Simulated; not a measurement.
# HfSi3 (element-swapped structure): how the settings move a single-point run

How sensitive is a single-point run of HfSi3 (element-swapped structure) to its settings? A reference run comes first, then four runs with altered input.

Method: reference: DFT r2SCAN, plane waves, PAW, scalar-relativistic, no spin polarisation.

### 1 The structure to begin with

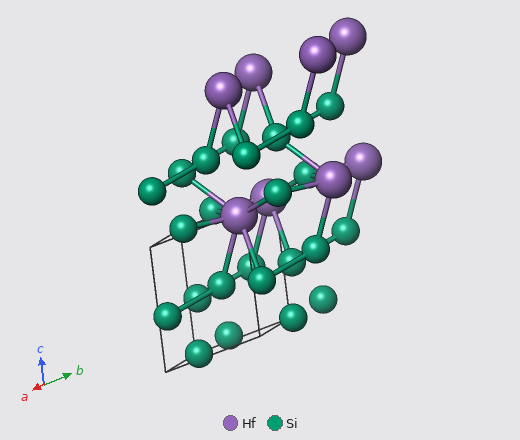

The starting structure, seen slightly off an axis (hafnium purple, silicon teal). 2×2×2 cells are drawn.

As a file:

```
Hf Si
1.0
     0.01379    3.86128   -0.02462
     3.81197    0.01379    0.00328
     1.90907    1.96619   -4.50530
Hf Si
1 3
Direct
  0.05238 0.95776 0.98510
  0.41461 0.49646 0.06706
  0.74029 0.33121 0.46021
  0.24896 0.75611 0.51521
```

### 2 Baseline

The input, input.yaml:

```yaml
crystal:
  lattice:
    - [0.01379354, 3.8612813, -0.02462066]
    - [3.81196987, 0.01379354, 0.00327639]
    - [1.90906874, 1.96618598, -4.50530142]
  atoms:
    - { symbol: Hf, position: [0.052384, 0.957762, 0.985103] }
    - { symbol: Si, position: [0.414611, 0.49646, 0.067057] }
    - { symbol: Si, position: [0.740292, 0.331215, 0.460206] }
    - { symbol: Si, position: [0.248961, 0.75611, 0.515213] }
kpoints:
  mp_grid: { grid: [5, 5, 4], shift: [0.5, 0.0, 0.0] }
magnetization:
  spin_polarized: false
scf:
  occupations: { method: fermi_dirac }
hamiltonian:
  pseudopotentials: { kind: paw }
  xc: r2scan
basis:
  ecutwfc: 500
output:
  forces: true
  stress: true
  eigenvalues: true
```

Command:

```console
$ dft run input.yaml --threads 1 --pin off --max-ram 2560MiB --backend cpu --events-out ev --progress --plain --runs-dir out
```

Output, shortened:

```text
Warning: RAYON_NUM_THREADS=1 ignored (pool sized by the plan → 1); use --threads N
[...]
Pseudopotentials: kind: paw
Pseudopotential: Hf, paw, valence charge 26, recommended cutoff 500 eV (meta_gga), Hf.paw
Pseudopotential: Si, paw, valence charge 4, recommended cutoff 500 eV (meta_gga), Si.paw
Functional definition: r2SCAN
[...]
Crystal: 4 atoms, lattice volume = 66.153 Å³
Basis set: ecut = 500 eV, 1667 PW (Γ), exchange–correlation on 120×120×160 points (64 copies of the dense FFT grid, shifted against one another)
Bands: 23, of which v1, the nominal top of the filled ones, is band 19 counted from 1 (18 counted from 0)
Symmetry: 1 space group operations
Space group: P1 (ITA 1), of the structure as read, at distance tolerance 4.0e-5 Å
k-points: 51 of 100 (time reversal used)
[...]
SCF iter   1: F=—  HF=-17649.031976 eV  |F-HF|=—  |Δ(HF+E_count)|=         —  Δρ=7.56e-3  dr2=5.42e-2  dr2_τ=4.31e-2  ethr=1.77e-3  ⟨swp⟩=5.1  Hψ=5113  notcnv=0
[...]
SCF iter   8: F=-17649.087447 eV  HF=-17649.087447 eV  |F-HF|=8.92e-9  |Δ(HF+E_count)|=   4.48e-8  Δρ=3.10e-6  dr2=7.13e-9  dr2_τ=3.83e-10  ethr=1.52e-10  ⟨swp⟩=4.0  Hψ=4324  notcnv=0
[...]
SCF converged after 8 iterations
Free energy (F): -17649.087447 eV
[...]
E sigma→0 (E₀):  -17649.060664 eV
Entropy (-TS):   -0.053567 eV (-13.392 meV/atom)
Fermi energy:    13.708888 eV
[...]
--- Forces (eV/Å), atoms counted from 1 ---
  atom   1  Hf     4.38127368    -3.62184214     0.75845598
  atom   2  Si    -3.71418079     3.74437734    -0.57959808
  atom   3  Si    -0.80480352    -0.21763811    -0.99374198
  atom   4  Si     0.13770439     0.09510960     0.81492848
[...]
--- Stress (GPa, compression-positive) ---
        8.612997     -12.389707       2.752225
      -12.389708       4.351479      -3.893245
        2.752225      -3.893245      -0.225687
  P = ⅓ Tr σ = 4.2463 GPa (42.463 kbar)
--- Band table (eV; the first three rows and the last of 51) ---
  k-point 0: bands = ["-50.0698", "-18.2955", "-18.1758", "-18.1359", "0.2025", "1.4532", "1.4628", "1.4643", "1.4756", "1.4817", "1.4885", "1.4894", "6.7193", "8.3880", "8.7523", "9.9897", "10.3984", "11.8066", "12.9384", "13.7352", "14.4582", "16.0620", "17.2751"]
[...]
```

Wall time 26 s (1 thread of Arm Neoverse V1, shared host); peak memory 0.48 GiB.

### 3 Changing settings: preconditioner resta, scf.algorithm direct_min

Changes to input.yaml since step 2:

```diff
@@ -16,2 +16,4 @@
   occupations: { method: fermi_dirac }
+  mixing: { preconditioner: resta }
+  algorithm: direct_min
 hamiltonian:
```

Command:

```console
$ dft run input.yaml --threads 1 --pin off --max-ram 2560MiB --backend cpu --events-out ev --progress --plain --runs-dir out
```

Output, shortened:

```text
Warning: RAYON_NUM_THREADS=1 ignored (pool sized by the plan → 1); use --threads N
[...]
[... 4 set-up lines as earlier in the session ...]
[...]
Crystal: 4 atoms, lattice volume = 66.153 Å³
Basis set: ecut = 500 eV, 1667 PW (Γ), exchange–correlation on 120×120×160 points (64 copies of the dense FFT grid, shifted against one another)
Bands: 23, of which v1, the nominal top of the filled ones, is band 19 counted from 1 (18 counted from 0)
[... 2 set-up lines as earlier in the session ...]
k-points: 51 of 100 (time reversal used)
[...]
SCF converged after 7 iterations
Stability not checked: this state was not tested for a lower state beside it, because a direct minimisation reached the state, and no test of it is asked (direct_minimisation; see scf.lower_state_search)
Free energy (F): -17649.087447 eV
[...]
E sigma→0 (E₀):  -17649.060664 eV
Entropy (-TS):   -0.053567 eV (-13.392 meV/atom)
Fermi energy:    13.708891 eV
[...]
--- Forces (eV/Å), atoms counted from 1 ---
  atom   1  Hf     4.38129852    -3.62185076     0.75842029
  atom   2  Si    -3.71421126     3.74440315    -0.57958087
  atom   3  Si    -0.80478923    -0.21765883    -0.99375965
  atom   4  Si     0.13770112     0.09511150     0.81492011
[...]
--- Stress (GPa, compression-positive) ---
        8.613109     -12.389662       2.752193
      -12.389663       4.351624      -3.893194
        2.752193      -3.893194      -0.225752
  P = ⅓ Tr σ = 4.2463 GPa (42.463 kbar)
--- Band table (eV; the first three rows and the last of 51) ---
[... band rows left out ...]
[...]
```

It took 81 s on 1 thread of Arm Neoverse V1, shared host; peak memory 0.54 GiB.

With the changed mixing and solver the energy agrees within 0.5 meV/atom. Cost: 7 SCF cycles against 8, 81 s against 26 s.

### 4 Changed: hubbard.sites [{species: Hf, l: d, u_eff: 4.0}], hubbard.double_counting amf

Changes to input.yaml since step 2:

```diff
@@ -19,2 +19,3 @@
   xc: r2scan
+  hubbard: { sites: [{ species: Hf, l: d, u_eff: 4.0 }], double_counting: amf }
 basis:
```

Command:

```console
$ dft run input.yaml --threads 1 --pin off --max-ram 2560MiB --backend cpu --events-out ev --progress --plain --runs-dir out
```

Output, shortened:

```text
Warning: RAYON_NUM_THREADS=1 ignored (pool sized by the plan → 1); use --threads N
Hf: projections on atomic orbitals take those of the free atom [Kr 4d10] 4f14 5s2 5p6 5d2 6s2, of charge +0.00 (hamiltonian.pseudopotentials.projection_atoms); the dataset's partial waves leave at most 4.9e-5 of an orbital's norm unspanned inside its sphere
Si: projections on atomic orbitals take those of the free atom [Ne] 3s2 3p2, of charge +0.00 (hamiltonian.pseudopotentials.projection_atoms); the dataset's partial waves leave at most 6.1e-8 of an orbital's norm unspanned inside its sphere
[...]
[... 4 set-up lines as earlier in the session ...]
[...]
Crystal: 4 atoms, lattice volume = 66.153 Å³
[...]
SCF iter  10: F=-17649.180462 eV  HF=-17649.180462 eV  |F-HF|=5.18e-9  |Δ(HF+E_count)|=   2.57e-8  Δρ=3.09e-6  dr2=6.78e-9  dr2_τ=8.56e-10  ethr=2.63e-10  ⟨swp⟩=4.0  Hψ=4281  notcnv=0
[...]
SCF converged after 10 iterations
Free energy (F): -17649.180462 eV
[...]
E sigma→0 (E₀):  -17649.155345 eV
Entropy (-TS):   -0.050233 eV (-12.558 meV/atom)
Fermi energy:    13.706639 eV
[...]
DFT+U double counting: amf (around mean field; hamiltonian.hubbard.double_counting)
--- Forces (eV/Å), atoms counted from 1 ---
  atom   1  Hf     4.33453800    -3.51065221     0.72502963
  atom   2  Si    -3.68326083     3.63163932    -0.58664693
  atom   3  Si    -0.76917196    -0.24937029    -0.94751050
  atom   4  Si     0.11787471     0.12837699     0.80913052
[...]
--- Stress (GPa, compression-positive) ---
        8.340160     -12.209097       2.505817
      -12.209100       4.401033      -3.677627
        2.505815      -3.677625       0.582259
  P = ⅓ Tr σ = 4.4412 GPa (44.412 kbar)
--- Band table (eV; the first three rows and the last of 51) ---
[... band rows left out ...]
[...]
Occupation matrices written to <dir>
```

Run time: 33 s. Hardware: 1 thread of Arm Neoverse V1, shared host; peak memory 0.56 GiB.

Changing the Hubbard U moves the energy by -23.3 meV/atom, and the largest force goes from 5.73 to 5.62 eV/Å. The U term adds an energy of its own, so the shift says nothing about which run is better. Cost: 10 SCF cycles against 8.

### 5 Variant: eigensolver.kind davidson, lower_state_search light

Changes to input.yaml since step 2:

```diff
@@ -16,2 +16,4 @@
   occupations: { method: fermi_dirac }
+  eigensolver: { kind: davidson }
+  lower_state_search: light
 hamiltonian:
```

Command:

```console
$ dft run input.yaml --threads 1 --pin off --max-ram 2560MiB --backend cpu --events-out ev --progress --plain --runs-dir out
```

Output, shortened:

```text
Warning: RAYON_NUM_THREADS=1 ignored (pool sized by the plan → 1); use --threads N
[...]
[... 4 set-up lines as earlier in the session ...]
[...]
Crystal: 4 atoms, lattice volume = 66.153 Å³
Basis set: ecut = 500 eV, 1667 PW (Γ), exchange–correlation on 120×120×160 points (64 copies of the dense FFT grid, shifted against one another)
Bands: 23, of which v1, the nominal top of the filled ones, is band 19 counted from 1 (18 counted from 0)
[... 2 set-up lines as earlier in the session ...]
k-points: 51 of 100 (time reversal used)
[...]
SCF iter   1: F=—  HF=-17649.030691 eV  |F-HF|=—  |Δ(HF+E_count)|=         —  Δρ=7.69e-3  dr2=5.86e-2  dr2_τ=4.29e-2  ethr=1.77e-3  ⟨swp⟩=11.3  Hψ=5760  notcnv=0
[...]
SCF iter   8: F=-17649.087447 eV  HF=-17649.087447 eV  |F-HF|=4.02e-9  |Δ(HF+E_count)|=   5.82e-8  Δρ=4.81e-6  dr2=2.47e-8  dr2_τ=1.15e-9  ethr=3.07e-10  ⟨swp⟩=4.0  Hψ=3478  notcnv=0
[...]
SCF converged after 8 iterations
Free energy (F): -17649.087447 eV
[...]
E sigma→0 (E₀):  -17649.060664 eV
Entropy (-TS):   -0.053567 eV (-13.392 meV/atom)
Fermi energy:    13.708897 eV
[...]
--- Forces (eV/Å), atoms counted from 1 ---
  atom   1  Hf     4.38130471    -3.62186766     0.75845405
  atom   2  Si    -3.71422138     3.74442299    -0.57963970
  atom   3  Si    -0.80480876    -0.21763817    -0.99373769
  atom   4  Si     0.13768152     0.09512387     0.81495925
[...]
--- Stress (GPa, compression-positive) ---
        8.613250     -12.389649       2.752231
      -12.389649       4.351653      -3.893274
        2.752231      -3.893274      -0.225327
  P = ⅓ Tr σ = 4.2465 GPa (42.465 kbar)
--- Band table (eV; the first three rows and the last of 51) ---
[... band rows left out ...]
[...]
```

Run time: 35 s. Hardware: 1 thread of Arm Neoverse V1, shared host; peak memory 0.47 GiB.

The changed input (solver and search for lower states) leaves the energy the same to the digits printed.

### 6 Changing settings: mixing.algorithm broyden, mixing.beta 0.9, scf.algorithm density_mixing

Changes to input.yaml since step 2:

```diff
@@ -16,2 +16,4 @@
   occupations: { method: fermi_dirac }
+  mixing: { algorithm: broyden, beta: 0.9 }
+  algorithm: density_mixing
 hamiltonian:
```

Command:

```console
$ dft run input.yaml --threads 1 --pin off --max-ram 2560MiB --backend cpu --events-out ev --progress --plain --runs-dir out
```

Output, shortened:

```text
Warning: RAYON_NUM_THREADS=1 ignored (pool sized by the plan → 1); use --threads N
[...]
[... 4 set-up lines as earlier in the session ...]
[...]
Crystal: 4 atoms, lattice volume = 66.153 Å³
Basis set: ecut = 500 eV, 1667 PW (Γ), exchange–correlation on 120×120×160 points (64 copies of the dense FFT grid, shifted against one another)
Bands: 23, of which v1, the nominal top of the filled ones, is band 19 counted from 1 (18 counted from 0)
[... 2 set-up lines as earlier in the session ...]
k-points: 51 of 100 (time reversal used)
[...]
SCF converged after 10 iterations
Stability not checked: this state was not tested for a lower state beside it, because the mixer in use, unlike msr1, does not test its closes by its own steps (another_mixer; see scf.mixing.algorithm and scf.lower_state_search)
Free energy (F): -17649.087447 eV
[...]
E sigma→0 (E₀):  -17649.060664 eV
Entropy (-TS):   -0.053567 eV (-13.392 meV/atom)
Fermi energy:    13.708876 eV
[...]
--- Forces (eV/Å), atoms counted from 1 ---
  atom   1  Hf     4.38122941    -3.62179844     0.75840363
  atom   2  Si    -3.71414541     3.74433009    -0.57953873
  atom   3  Si    -0.80478737    -0.21765076    -0.99374727
  atom   4  Si     0.13772998     0.09510011     0.81489265
[...]
--- Stress (GPa, compression-positive) ---
        8.612850     -12.389633       2.752171
      -12.389634       4.351488      -3.893165
        2.752171      -3.893165      -0.225971
  P = ⅓ Tr σ = 4.2461 GPa (42.461 kbar)
--- Band table (eV; the first three rows and the last of 51) ---
[... band rows left out ...]
[...]
```

It took 30 s on 1 thread of Arm Neoverse V1, shared host; peak memory 0.48 GiB.

Same state: the changed mixing and solver leaves the energy within 0.5 meV/atom. Cost: 10 SCF cycles against 8.

### 7 Side by side

| run | ending | energy change | pressure (GPa) | gap (eV) | force (eV/Å) | cycles | time |
| --- | --- | --- | --- | --- | --- | --- | --- |
| reference | converged | 0 | 4.2 | 0.00 | 5.73 | 8 | 26 s |
| 1: preconditioner resta, scf.algorithm direct_min | converged | 0.0 meV/atom | 4.2 | 0.00 | 5.73 | 7 | 81 s |
| 2: hubbard.sites [{species: Hf, l: d, u_eff: 4.0}], hubbard.double_counting amf | converged | -23.3 meV/atom (U changed: no physical gain or loss) | 4.4 | 0.00 | 5.62 | 10 | 33 s |
| 3: eigensolver.kind davidson, lower_state_search light | converged | 0.0 meV/atom | 4.2 | 0.00 | 5.73 | 8 | 35 s |
| 4: mixing.algorithm broyden, mixing.beta 0.9, scf.algorithm density_mixing | converged | 0.0 meV/atom | 4.2 | 0.00 | 5.73 | 10 | 30 s |

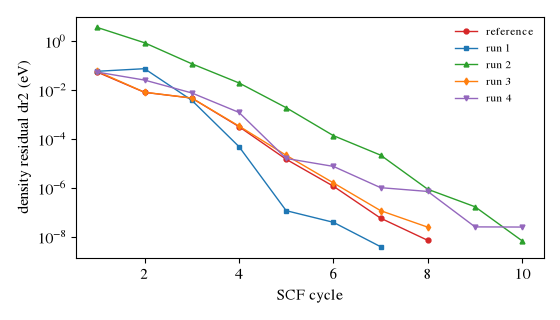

Residual by cycle in the longest SCF loop of each run; runs are numbered as in the table.

Of the converged runs whose energies compare with the reference's, none moves it noticeably. A changed U is a change of model: its shifts are not errors of convergence. Of the variants the dearest is «preconditioner resta, scf.algorithm direct_min» (81 s), the cheapest «mixing.algorithm broyden, mixing.beta 0.9, scf.algorithm density_mixing» (30 s), on a shared host.

Caveats on the reference run: its mesh is coarse for a cell with so small a gap or none; the cell is far from equilibrium (4 GPa, forces up to 5.7 eV/Å), so its values aren't those of the relaxed material; the structure is made up and not relaxed.
